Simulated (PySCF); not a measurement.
# O⁻: atomic calculation

O⁻, configuration 1s2 2s2 2p5, multiplicity 2. Computed at this level: unrestricted BLYP, aug-cc-pVDZ-DK, spin-free X2C-1e, Gaussian nucleus (PySCF).

**Input**
```python
from pyscf import gto, scf, dft, mp, cc
import basis_set_exchange as bse
mol = gto.M(atom="O 0 0 0", charge=-1, spin=1, symmetry="D2h",
            basis=gto.basis.parse(bse.get_basis("aug-cc-pVDZ-DK", elements=["O"], fmt="nwchem", header=False)),
            nucmod="G")
mf = dft.UKS(mol, xc="BLYP").sfx2c1e()
mf.irrep_nelec = {'Ag': (2, 2), 'B1u': (1, 1), 'B2u': (1, 1), 'B3u': (1, 0)}
mf.kernel()
```

The script is an equivalent of what the driver set up; the driver started from orbitals of its own, so the log can be shorter than this script's would be, and it computed the properties (radii, ⟨L²⟩, response) afterwards. It held the occupations shell by shell, which the script's counts by irreducible representation don't always enforce.

Hardware: 1 CPU thread, shared host.

The run was one of a batch that the task file lists, launched with:
```bash
OMP_NUM_THREADS=1 python <driver script> TASK.json OUT
```

**Output (extracts)**
```
damping factor = 0
level_shift factor = 0
DIIS = <class 'pyscf.scf.diis.CDIIS'>
diis_start_cycle = 1
diis_space = 10
diis_damp = 0
SCF conv_tol = 1e-09
SCF conv_tol_grad = None
number electrons alpha = 5  beta = 4
XC functionals = BLYP
    A. D. Becke.,  Phys. Rev. A 38, 3098 (1988)
    C. Lee, W. Yang, and R. G. Parr.,  Phys. Rev. B 37, 785 (1988)
    B. Miehlich, A. Savin, H. Stoll, and H. Preuss.,  Chem. Phys. Lett. 157, 200 (1989)
cycle= 1 E= -75.1759206055524  delta_E= -0.00273  |g|= 0.127  |ddm|= 0.407
cycle= 2 E= -75.1293611757871  delta_E= 0.0466  |g|= 0.342  |ddm|= 0.559
cycle= 3 E= -75.1846009702811  delta_E= -0.0552  |g|= 0.028  |ddm|= 0.382
cycle= 4 E= -75.1850524648882  delta_E= -0.000451  |g|= 0.00144  |ddm|= 0.0371
cycle= 5 E= -75.1850543191982  delta_E= -1.85e-06  |g|= 0.000391  |ddm|= 0.00451
cycle= 6 E= -75.1850543961209  delta_E= -7.69e-08  |g|= 2e-05  |ddm|= 0.000439
cycle= 7 E= -75.1850543963207  delta_E= -2e-10  |g|= 2.64e-07  |ddm|= 2.34e-05
converged SCF energy = -75.1850543963207  <S^2> = 0.75512249  2S+1 = 2.0051159
```

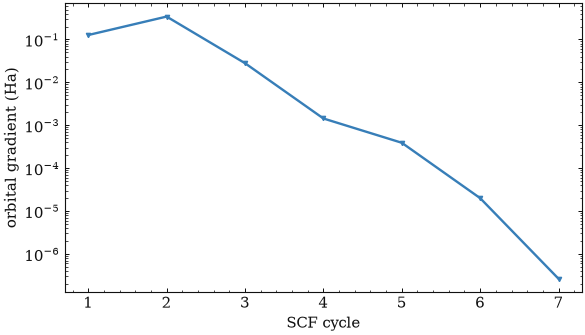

Convergence: orbital gradient against the SCF cycle. The residual comes down, with one marked jump up, by a factor of about 3, at step 2. It goes from 0.13 to 2.6×10⁻⁷ in 7 steps.

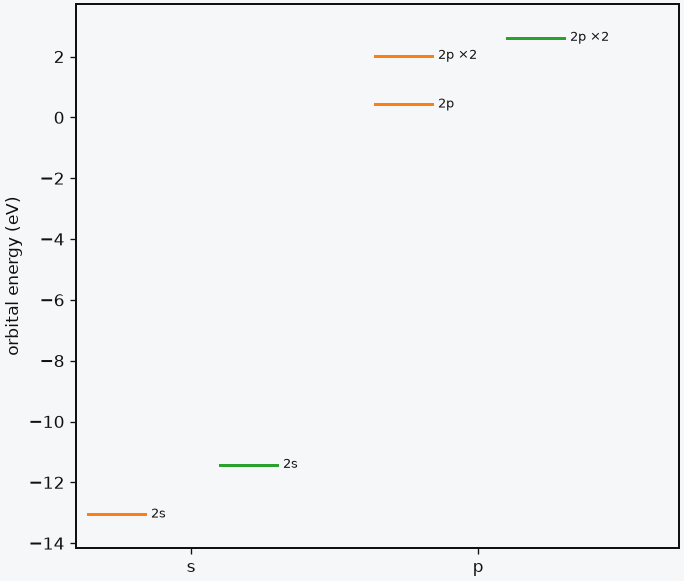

Orbital energies of the mean field, from the top down to −13.0 eV, by angular momentum, α spin at the left of each column and β at the right; ×n counts the orbitals under one label. The highest filled orbital is 2p β at 2.63 eV, the lowest empty one p β at 3.27 eV. A filled level above zero isn't a property of the atom (see the remarks).

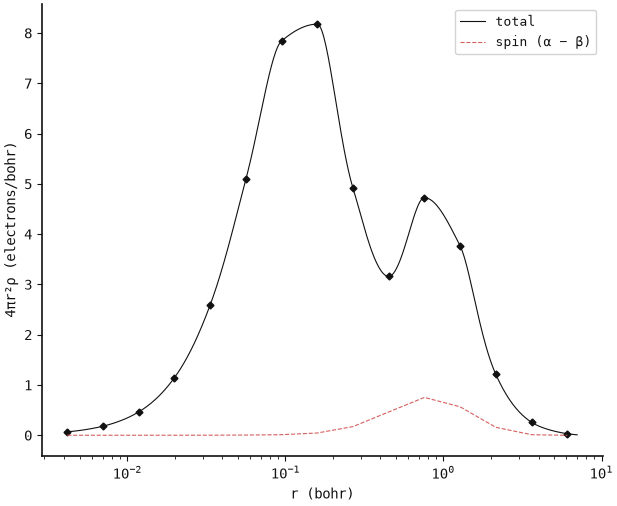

Spherically averaged radial density 4πr²ρ of the mean field and its spin part; markers are the stored points, which are sparse, and the line is a monotone interpolation between them. The largest stored value is 8.18 electrons/bohr at r = 0.16 bohr. Root-mean-square radii of the shells: 1s 0.231, 2s 1.31, 2p 1.89 bohr. That of 2p is set by the basis, since the level lies above zero.

**Summary**

- outcome: converged; a filled orbital lies above zero
- total energy: −75.185054 hartree
- ⟨S²⟩: 0.755
- ⟨L²⟩: 2.02
- SCF iterations: 7

**Remarks**

The highest filled orbital (2p, 2.63 eV) lies above zero. That is common for anions, where the functional's self-interaction leaves the outer electrons unbound; only the finite basis holds them, so such levels depend on it.
